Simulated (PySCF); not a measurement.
**C$_{2}$H$_{5}$GeN: density, localisation and related maps**

The calculation's input:

```
{"job": {"kind": "uv", "xc": "CAM-B3LYP", "basis": "def2-SVPD", "ip": true, "dynamic": true}, "charge": 0, "multiplicity": 1}
C      2.453086    -0.069038    -0.110958
C      1.278733     0.245527    -0.048978
Ge    -0.583635     0.688016     0.048064
N     -1.679097    -0.780637     0.037536
H      3.491987    -0.342898    -0.166086
H     -0.822811     1.439405     1.364145
H     -0.931203     1.539624    -1.179921
H     -1.608105    -1.337801    -0.810516
H     -1.540489    -1.399385     0.832900
```

Run with:

```sh
OMP_NUM_THREADS=1 python probes_run.py task.json out
```

Geometry: PBE0-D3(BJ)/def2-SVP.

These are results of CAM-B3LYP/def2-SVPD, SCF density, gas phase (PySCF), not measurements.

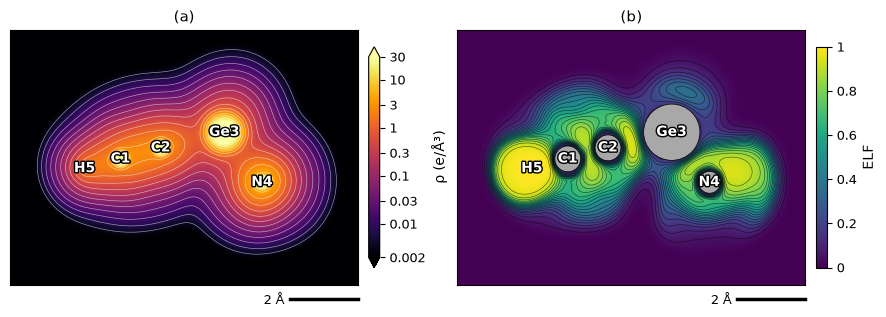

Figure 1. (a) electron density; (b) ELF on the plane of atoms C2, Ge3 and N4. Grey discs cover the atomic cores in the ELF map.

**What do the fields say about this system?**

The section cuts through C, Ge, N and H sites. C–C (1.22 Å): the density is about 2.7 e/Å³ at the midpoint; the ELF peaks at about 0.85 between the atoms; a short, multiple covalent bond. Ge–N (1.83 Å): ρ at the midpoint is about 0.98 e/Å³; the ELF peaks at about 0.90 in the valence shell of N, 0.6 Å from its nucleus, and is about 0.50 at the midpoint. C–Ge (1.92 Å): ρ at the midpoint is about 0.89 e/Å³; the ELF peaks at about 0.95 in the valence shell of C, 0.7 Å from its nucleus, and is about 0.65 at the midpoint. C–H (1.08 Å): ρ is about 2 e/Å³ halfway; the ELF climbs to about 1 towards the hydrogen, as it does in any bond to H; an ordinary covalent bond to hydrogen. The ELF also peaks beside N4, away from the bonds: lone-pair regions.

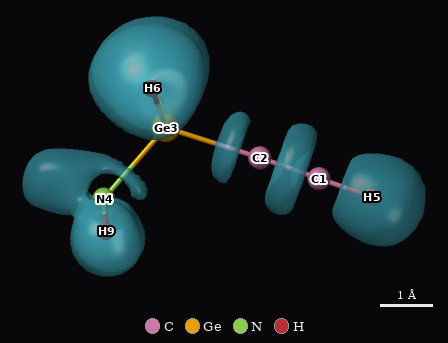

Figure 2. Isosurface of the ELF at 0.8 (cyan), seen across its widest extent. Core shells and regions of very low density are left out.

**Where are the electrons localised?**

The ELF exceeds this value in one region between bonded C–C atoms (shared pairs), three regions around hydrogen nuclei, one lobe of the valence shell of C pointing towards Ge (polar bonds) and one joined region spread over several atoms (H, N), in which their bonds and any lone pairs are merged.

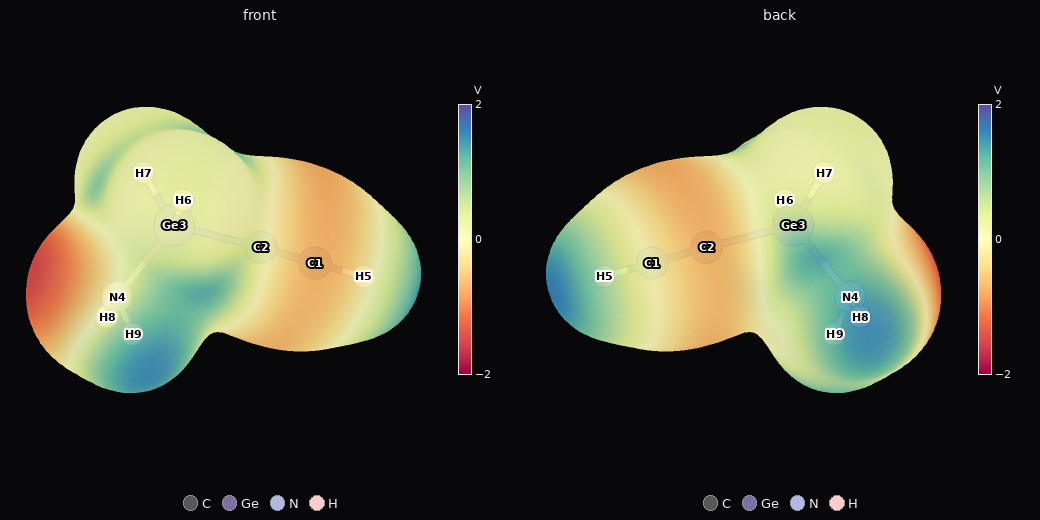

Figure 3. The electrostatic potential painted on the density surface at 0.002 e/bohr³, seen from the front and from behind; red is negative and blue positive.

**Where is the surface potential most negative and most positive?**

The most negative region (about −1.5 V) lies over N4, the most positive (about +1.6 V) over H5, H8 and H9. N4 is a likely acceptor of a hydrogen bond.

**How polar is the molecule by this calculation?**

Its dipole moment is 1.13 D.

Time and hardware: the TDDFT CAM-B3LYP/def2-SVPD run behind this (9 atoms in its input) needed 2.1 min on one thread of Arm Neoverse N1, with a peak memory of 0.7 GiB. The host was shared with other jobs, which can slow a run.
